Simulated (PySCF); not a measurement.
Run report: C7H10N2Si, geometry relaxation

System: C7H10N2Si.
Method: PBE0-D3(BJ)/def2-SVP geometry optimisation, gas phase (PySCF 2.14.0).

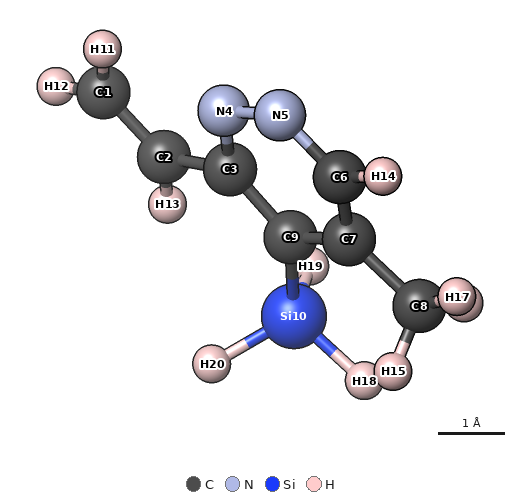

**Figure 1.** The structure as given in the input (ball-and-stick view, seen at a tilt; atoms are numbered from 1 in the order of the input).

The input:
```
{"job": {"xc": "PBE0", "basis": "def2-SVP", "d3": "d3bj", "grid": 1, "shake": 0.01, "kind": "geom"}, "charge": 0, "multiplicity": 1}
C      3.472860    -0.147380     0.444560
C      2.253910     0.388290     0.166390
C      1.007090    -0.389210     0.212130
N      1.204650    -1.662170     0.559650
N      0.150630    -2.463100     0.633810
C     -1.059450    -1.997580     0.383210
C     -1.310720    -0.681620     0.017440
C     -2.713530    -0.255120    -0.261160
C     -0.233450     0.190300    -0.055240
Si    -0.391600     2.009230    -0.550430
H      3.538560    -1.161450     0.723240
H      4.357160     0.470040     0.403550
H      2.126080     1.443640    -0.117310
H     -1.868690    -2.726130     0.483400
H     -3.031250     0.529490     0.418840
H     -2.827670     0.118650    -1.269540
H     -3.405040    -1.089130    -0.122280
H     -1.787080     2.388260    -0.816490
H      0.385180     2.219110    -1.781300
H      0.081370     2.831290     0.557620
```

The first line tells a small driver script what to run in PySCF; the rest is the geometry in Å.

Hardware: 1 CPU thread, shared host.

Command:
```bash
OMP_NUM_THREADS=1 python <driver script> task.json out
```

The program's output:
```
step   0  E = -670.76741227  max force = 0.039854
step   1  E = -670.77322475  max force = 0.007383
step   2  E = -670.77332878  max force = 0.003524
step   3  E = -670.77345550  max force = 0.002643
step   4  E = -670.77358114  max force = 0.001705
step   5  E = -670.77361695  max force = 0.001485
step   6  E = -670.77364723  max force = 0.000922
step   7  E = -670.77366890  max force = 0.000457
step   8  E = -670.77368753  max force = 0.000238
step   9  E = -670.77369815  max force = 0.000325
optimisation converged
```

Trajectory as extended XYZ (Å, eV, eV/Å), 10 frames, from step=0 to step=9:
```
20
Properties=species:S:1:pos:R:3:forces:R:3 step=0 energy=-18252.51099
C     3.4729   -0.1474    0.4446   -1.6454   2.0494  -0.6370
C     2.2539    0.3883    0.1664    0.8981  -0.1991   0.0941
C     1.0071   -0.3892    0.2121    1.5138   0.0814   0.3936
N     1.2046   -1.6622    0.5596   -1.5826  -0.8465  -0.1292
N     0.1506   -2.4631    0.6338    0.9963   0.0304   0.2379
C    -1.0595   -1.9976    0.3832    0.3107  -0.3378   0.0570
C    -1.3107   -0.6816    0.0174   -0.8239   0.3957  -0.0724
C    -2.7135   -0.2551   -0.2612   -0.0138  -0.4948   0.3677
C    -0.2334    0.1903   -0.0552   -0.3312   0.1164  -0.3172
Si   -0.3916    2.0092   -0.5504   -0.1133  -0.5482  -0.0218
H     3.5386   -1.1615    0.7232    0.1573  -1.4598   0.3646
H     4.3572    0.4700    0.4036    0.4175   0.2132  -0.0262
H     2.1261    1.4436   -0.1173    0.3725  -0.1304   0.0770
H    -1.8687   -2.7261    0.4834   -0.0679  -0.0079  -0.0458
H    -3.0312    0.5295    0.4188   -0.1163   0.4424   0.2935
H    -2.8277    0.1187   -1.2695   -0.0748   0.2283  -0.6216
H    -3.4050   -1.0891   -0.1223   -0.1489  -0.1981  -0.0514
H    -1.7871    2.3883   -0.8165   -0.3752   0.0179  -0.0765
H     0.3852    2.2191   -1.7813    0.2890   0.1889  -0.2965
H     0.0814    2.8313    0.5576    0.3378   0.4586   0.4105
20
Properties=species:S:1:pos:R:3:forces:R:3 step=1 energy=-18252.66915
C     3.4388   -0.0217    0.6646   -0.0511  -0.3797  -0.1168
C     2.2647    0.3881    0.1701    0.0662   0.1052   0.1731
C     1.0347   -0.4188    0.1904   -0.2418  -0.0429   0.0308
N     1.1747   -1.7027    0.5473    0.1653   0.0390  -0.0704
N     0.1421   -2.4971    0.6059   -0.0540  -0.0140   0.0533
C    -1.0681   -2.0299    0.3269    0.0171   0.0512  -0.0054
C    -1.3342   -0.7034   -0.0394    0.0579  -0.0442   0.0460
C    -2.7465   -0.2851   -0.3040   -0.0777   0.0997  -0.0459
C    -0.2276    0.1526   -0.1166    0.1523   0.0226  -0.0745
Si   -0.3533    1.9815   -0.5947   -0.0325   0.0095   0.0347
H     3.5252   -1.0463    1.0557    0.0120   0.2617   0.0007
H     4.3240    0.6183    0.6507   -0.0347   0.0095  -0.0032
H     2.1824    1.4020   -0.2365    0.0004  -0.0190  -0.0018
H    -1.8843   -2.7559    0.4075    0.0229  -0.0141  -0.0106
H    -3.0635    0.5135    0.3853    0.0155  -0.0004  -0.0233
H    -2.8728    0.1030   -1.3280    0.0143  -0.0222   0.0528
H    -3.4362   -1.1287   -0.1732   -0.0080  -0.0431  -0.0119
H    -1.7727    2.3398   -0.8622   -0.0214   0.0292  -0.0161
H     0.4526    2.2626   -1.8192    0.0040  -0.0267  -0.0279
H     0.1619    2.8483    0.5073   -0.0068  -0.0216   0.0163
20
Properties=species:S:1:pos:R:3:forces:R:3 step=2 energy=-18252.67198
C     3.4348   -0.0704    0.6411    0.1634   0.0874  -0.0040
C     2.2668    0.3925    0.1842   -0.0492   0.0192   0.0323
C     1.0245   -0.3941    0.2085    0.1153   0.0643  -0.0076
N     1.1897   -1.6756    0.5594   -0.1812  -0.0487   0.0234
N     0.1625   -2.4762    0.6306   -0.0396  -0.0044  -0.0305
C    -1.0483   -2.0163    0.3428   -0.1068  -0.0490   0.0034
C    -1.3309   -0.6957   -0.0330    0.0279  -0.0085   0.0059
C    -2.7458   -0.2935   -0.3194   -0.0227  -0.0183   0.0060
C    -0.2350    0.1741   -0.1069    0.0991  -0.0742   0.0072
Si   -0.3773    2.0007   -0.5877    0.0093   0.0002   0.0149
H     3.5179   -1.0768    1.0615   -0.0764   0.0420  -0.0585
H     4.3321    0.5503    0.6024    0.0241   0.0234   0.0026
H     2.2089    1.4075   -0.2224    0.0223  -0.0023   0.0013
H    -1.8550   -2.7531    0.4175   -0.0114   0.0013   0.0122
H    -3.0804    0.5075    0.3577    0.0081  -0.0026  -0.0020
H    -2.8598    0.0847   -1.3468    0.0098  -0.0043  -0.0016
H    -3.4270   -1.1463   -0.1943    0.0027  -0.0021  -0.0052
H    -1.7973    2.3551   -0.8666    0.0068   0.0014  -0.0015
H     0.4349    2.2786   -1.8102   -0.0023  -0.0136  -0.0044
H     0.1266    2.8672    0.5194    0.0010  -0.0112   0.0061
20
Properties=species:S:1:pos:R:3:forces:R:3 step=3 energy=-18252.67543
C     3.4572   -0.0343    0.6080   -0.0099   0.0744   0.0556
C     2.2560    0.3856    0.1999   -0.0656  -0.0025  -0.0848
C     1.0205   -0.4155    0.2354    0.0715  -0.0247  -0.0080
N     1.1642   -1.7015    0.5819    0.0330   0.0232   0.0993
N     0.1266   -2.4908    0.6515    0.0407  -0.0204  -0.0450
C    -1.0797   -2.0248    0.3548    0.0203   0.0271  -0.0040
C    -1.3395   -0.7021   -0.0269   -0.0316   0.0007  -0.0141
C    -2.7467   -0.2866   -0.3371    0.0123  -0.0370   0.0240
C    -0.2329    0.1555   -0.0891   -0.0605   0.0177  -0.0058
Si   -0.3575    1.9827   -0.5687   -0.0050   0.0221  -0.0111
H     3.5869   -1.0283    1.0348   -0.0195  -0.1359  -0.0157
H     4.3283    0.6203    0.5372    0.0124   0.0015   0.0034
H     2.1666    1.3971   -0.2087    0.0007   0.0159   0.0016
H    -1.8931   -2.7547    0.4230   -0.0057   0.0067   0.0214
H    -3.0837    0.5208    0.3306   -0.0048  -0.0010   0.0073
H    -2.8381    0.0881   -1.3670   -0.0004   0.0082  -0.0304
H    -3.4375   -1.1338   -0.2217    0.0116   0.0202   0.0005
H    -1.7708    2.3555   -0.8611    0.0166  -0.0059   0.0051
H     0.4687    2.2480   -1.7853   -0.0144   0.0058   0.0040
H     0.1465    2.8387    0.5463   -0.0016   0.0039  -0.0032
20
Properties=species:S:1:pos:R:3:forces:R:3 step=4 energy=-18252.67885
C     3.4466   -0.0465    0.6136    0.0020   0.0030  -0.0202
C     2.2590    0.4033    0.1959    0.0389  -0.0536   0.0065
C     1.0274   -0.4024    0.2297   -0.0877   0.0198  -0.0179
N     1.1741   -1.6855    0.5868    0.0188   0.0100   0.0032
N     0.1412   -2.4811    0.6517    0.0280   0.0025   0.0194
C    -1.0679   -2.0206    0.3573    0.0439   0.0281  -0.0078
C    -1.3329   -0.6999   -0.0277   -0.0246  -0.0068   0.0048
C    -2.7427   -0.2939   -0.3348    0.0022   0.0125   0.0010
C    -0.2300    0.1625   -0.0940   -0.0292   0.0015  -0.0275
Si   -0.3639    1.9892   -0.5758   -0.0030   0.0014  -0.0043
H     3.5275   -1.0656    0.9976    0.0471  -0.0152   0.0268
H     4.3396    0.5815    0.5741   -0.0162  -0.0084  -0.0066
H     2.1800    1.4212   -0.1998   -0.0203  -0.0031   0.0299
H    -1.8799   -2.7515    0.4344    0.0061   0.0000  -0.0015
H    -3.0827    0.5128    0.3325   -0.0040   0.0011  -0.0007
H    -2.8391    0.0780   -1.3662   -0.0006   0.0017  -0.0029
H    -3.4282   -1.1439   -0.2152    0.0020   0.0020  -0.0007
H    -1.7798    2.3529   -0.8617   -0.0005   0.0011   0.0012
H     0.4542    2.2592   -1.7961   -0.0036   0.0026  -0.0024
H     0.1398    2.8502    0.5356    0.0004  -0.0004  -0.0004
20
Properties=species:S:1:pos:R:3:forces:R:3 step=5 energy=-18252.67982
C     3.4541   -0.0525    0.6119   -0.0377  -0.0612  -0.0327
C     2.2612    0.3936    0.2034    0.0008   0.0764  -0.0188
C     1.0226   -0.4014    0.2312    0.0603  -0.0086   0.0324
N     1.1738   -1.6823    0.5929   -0.0348  -0.0162  -0.0096
N     0.1427   -2.4792    0.6577   -0.0077   0.0152   0.0112
C    -1.0653   -2.0179    0.3599   -0.0471  -0.0258  -0.0009
C    -1.3358   -0.6990   -0.0281    0.0287   0.0041   0.0070
C    -2.7449   -0.2930   -0.3377   -0.0008  -0.0042  -0.0009
C    -0.2343    0.1649   -0.0954    0.0423  -0.0106  -0.0157
Si   -0.3694    1.9913   -0.5791    0.0118  -0.0038   0.0002
H     3.5552   -1.0749    0.9859    0.0021   0.0289   0.0140
H     4.3398    0.5850    0.5699   -0.0080   0.0010  -0.0049
H     2.1805    1.4159   -0.1801   -0.0036   0.0206   0.0201
H    -1.8762   -2.7496    0.4387   -0.0031  -0.0026  -0.0057
H    -3.0863    0.5146    0.3279    0.0013  -0.0015  -0.0012
H    -2.8396    0.0775   -1.3701    0.0023  -0.0031   0.0073
H    -3.4308   -1.1425   -0.2181   -0.0041  -0.0060  -0.0006
H    -1.7859    2.3535   -0.8630   -0.0045   0.0012   0.0009
H     0.4460    2.2622   -1.8009    0.0009  -0.0018  -0.0027
H     0.1348    2.8538    0.5309    0.0011  -0.0021   0.0005
20
Properties=species:S:1:pos:R:3:forces:R:3 step=6 energy=-18252.68065
C     3.4527   -0.0550    0.6008    0.0352   0.0377  -0.0127
C     2.2580    0.3992    0.2079   -0.0122  -0.0474   0.0034
C     1.0225   -0.4003    0.2388   -0.0005   0.0098   0.0039
N     1.1711   -1.6816    0.6007   -0.0027  -0.0008   0.0190
N     0.1391   -2.4774    0.6667    0.0049  -0.0004  -0.0076
C    -1.0685   -2.0178    0.3645   -0.0036   0.0017   0.0034
C    -1.3354   -0.6991   -0.0259   -0.0030  -0.0017  -0.0045
C    -2.7439   -0.2948   -0.3416    0.0032   0.0004  -0.0016
C    -0.2334    0.1645   -0.0916   -0.0028  -0.0050  -0.0076
Si   -0.3668    1.9903   -0.5779   -0.0004  -0.0037  -0.0032
H     3.5644   -1.0757    0.9749   -0.0384   0.0025  -0.0131
H     4.3362    0.5848    0.5526    0.0155   0.0048   0.0038
H     2.1736    1.4253   -0.1645    0.0075  -0.0009   0.0134
H    -1.8797   -2.7496    0.4405   -0.0006   0.0011   0.0013
H    -3.0887    0.5136    0.3211   -0.0005  -0.0003   0.0006
H    -2.8344    0.0737   -1.3748   -0.0010   0.0009   0.0004
H    -3.4293   -1.1451   -0.2236   -0.0007   0.0002   0.0002
H    -1.7827    2.3541   -0.8636   -0.0010  -0.0003   0.0020
H     0.4501    2.2584   -1.7995   -0.0001  -0.0002   0.0004
H     0.1372    2.8526    0.5323    0.0013   0.0015  -0.0014
20
Properties=species:S:1:pos:R:3:forces:R:3 step=7 energy=-18252.68124
C     3.4554   -0.0554    0.5895    0.0053   0.0133   0.0094
C     2.2568    0.4027    0.2146   -0.0053  -0.0036  -0.0147
C     1.0219   -0.3977    0.2473    0.0013   0.0039  -0.0052
N     1.1703   -1.6785    0.6115   -0.0060   0.0040   0.0235
N     0.1385   -2.4746    0.6765    0.0075  -0.0067  -0.0097
C    -1.0689   -2.0169    0.3700    0.0116   0.0075   0.0034
C    -1.3350   -0.6991   -0.0238   -0.0108  -0.0011  -0.0079
C    -2.7426   -0.2965   -0.3457    0.0050  -0.0043   0.0013
C    -0.2333    0.1651   -0.0878   -0.0157   0.0001  -0.0012
Si   -0.3669    1.9896   -0.5783   -0.0010  -0.0008  -0.0057
H     3.5582   -1.0806    0.9518    0.0124  -0.0219  -0.0042
H     4.3418    0.5807    0.5422   -0.0012  -0.0017   0.0016
H     2.1693    1.4331   -0.1448   -0.0030   0.0017   0.0051
H    -1.8796   -2.7494    0.4444    0.0001   0.0018   0.0034
H    -3.0909    0.5128    0.3142   -0.0013   0.0000   0.0021
H    -2.8291    0.0702   -1.3798   -0.0018   0.0023  -0.0038
H    -3.4277   -1.1474   -0.2293    0.0011   0.0034   0.0007
H    -1.7828    2.3530   -0.8658    0.0018  -0.0017   0.0027
H     0.4510    2.2550   -1.7998   -0.0010   0.0007   0.0017
H     0.1359    2.8539    0.5309    0.0008   0.0030  -0.0025
20
Properties=species:S:1:pos:R:3:forces:R:3 step=8 energy=-18252.68174
C     3.4584   -0.0582    0.5780   -0.0055  -0.0033  -0.0031
C     2.2555    0.4062    0.2246    0.0025   0.0019  -0.0011
C     1.0208   -0.3946    0.2569   -0.0064  -0.0035  -0.0057
N     1.1684   -1.6738    0.6269    0.0060   0.0051   0.0050
N     0.1377   -2.4714    0.6883    0.0003   0.0017   0.0009
C    -1.0690   -2.0153    0.3766    0.0040   0.0002   0.0011
C    -1.3353   -0.6990   -0.0217   -0.0013   0.0015  -0.0039
C    -2.7418   -0.2982   -0.3500    0.0023  -0.0035   0.0007
C    -0.2340    0.1659   -0.0844   -0.0069   0.0050  -0.0002
Si   -0.3678    1.9886   -0.5817   -0.0013  -0.0012  -0.0049
H     3.5652   -1.0918    0.9152    0.0123  -0.0070   0.0057
H     4.3441    0.5793    0.5349   -0.0028  -0.0027  -0.0013
H     2.1639    1.4434   -0.1136   -0.0039   0.0021   0.0056
H    -1.8794   -2.7481    0.4507    0.0000  -0.0001  -0.0001
H    -3.0936    0.5118    0.3072   -0.0006   0.0000   0.0015
H    -2.8246    0.0669   -1.3851   -0.0010   0.0008  -0.0005
H    -3.4267   -1.1494   -0.2350    0.0003   0.0009   0.0005
H    -1.7839    2.3502   -0.8701    0.0007  -0.0004   0.0016
H     0.4500    2.2503   -1.8039    0.0008   0.0000   0.0005
H     0.1342    2.8575    0.5243    0.0004   0.0024  -0.0023
20
Properties=species:S:1:pos:R:3:forces:R:3 step=9 energy=-18252.68203
C     3.4613   -0.0628    0.5656   -0.0073  -0.0069  -0.0016
C     2.2543    0.4096    0.2370    0.0011   0.0116  -0.0002
C     1.0189   -0.3902    0.2672    0.0064  -0.0038   0.0014
N     1.1666   -1.6680    0.6422   -0.0027  -0.0001  -0.0017
N     0.1369   -2.4668    0.7007   -0.0059  -0.0061   0.0015
C    -1.0692   -2.0131    0.3830    0.0167   0.0020   0.0039
C    -1.3352   -0.6980   -0.0195   -0.0087  -0.0021  -0.0042
C    -2.7416   -0.3015   -0.3532    0.0004   0.0080  -0.0031
C    -0.2350    0.1684   -0.0810   -0.0023  -0.0038   0.0064
Si   -0.3686    1.9887   -0.5876    0.0000  -0.0032  -0.0020
H     3.5736   -1.1031    0.8804    0.0036   0.0018   0.0011
H     4.3463    0.5759    0.5244   -0.0012  -0.0003   0.0008
H     2.1595    1.4541   -0.0766   -0.0009   0.0016  -0.0019
H    -1.8791   -2.7466    0.4556    0.0010   0.0008  -0.0002
H    -3.0978    0.5082    0.3020   -0.0004   0.0010   0.0004
H    -2.8220    0.0622   -1.3889   -0.0011   0.0009   0.0007
H    -3.4246   -1.1543   -0.2394    0.0006   0.0002   0.0002
H    -1.7847    2.3487   -0.8773   -0.0012  -0.0011   0.0002
H     0.4496    2.2445   -1.8107    0.0018  -0.0018   0.0002
H     0.1328    2.8639    0.5138    0.0001   0.0012  -0.0016
```

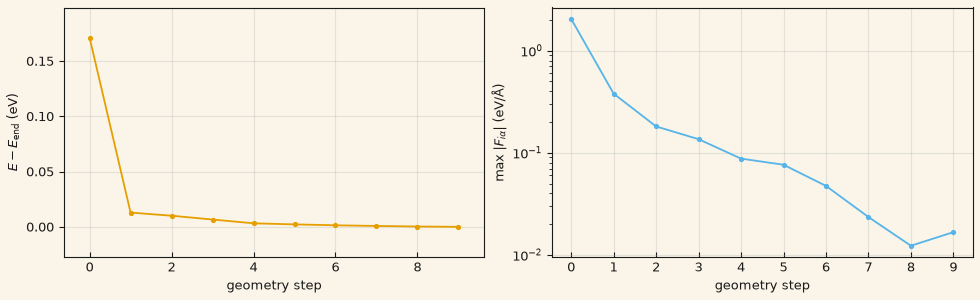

**Figure 2.** Progress of the relaxation, step by step (steps are counted from 0).

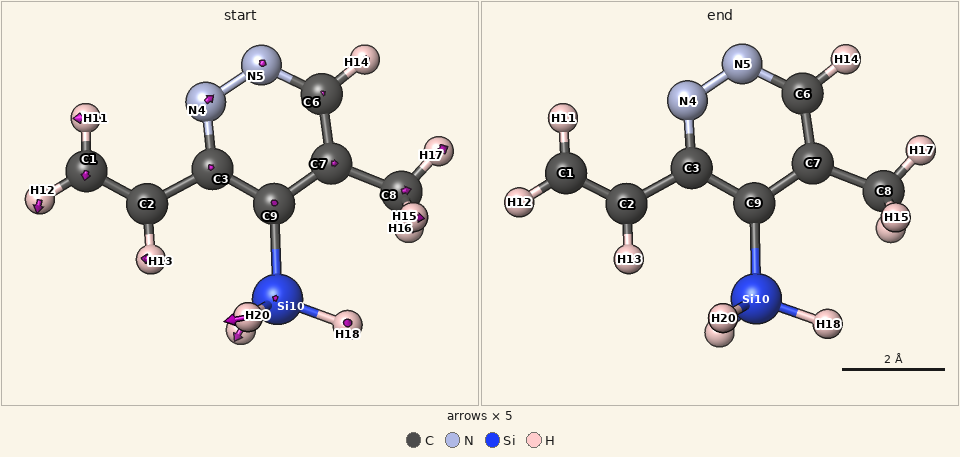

**Figure 3.** Before (left) and after (right) the relaxation, at one scale (ball-and-stick view, seen on its broad side). The pink arrows give the displacements, magnified 5 times. The energy falls by 0.171 eV in 9 geometry steps. The largest force component goes from 2 to 0.017 eV/Å. The largest move after the best rigid fit is that of H20, 0.10 Å. Largest moves by element: H 0.10 Å, N 0.05 Å, C 0.04 Å, Si 0.03 Å. Among the contacts that change: C1–H11 1.054 → 1.093 Å, Si10–H20 1.459 → 1.493 Å, C1–C2 1.360 → 1.337 Å, N4–N5 1.326 → 1.305 Å. Among the angles that change: H19–Si10–H20 112.6° → 108.6°, C1–C2–H13 122.3° → 119.1°, C2–C3–N4 112.8° → 115.6°. (Atoms are counted from 1 in the order of the input.)

Key numbers:

```csv
quantity,value
outcome,converged
total energy,−670.773698 hartree
dipole moment,3.57 D
point group,C1
wall time,3.1 min
peak memory,0.86 GiB
```

Hardware: one thread of Arm Neoverse V2. The machine was shared with other jobs.
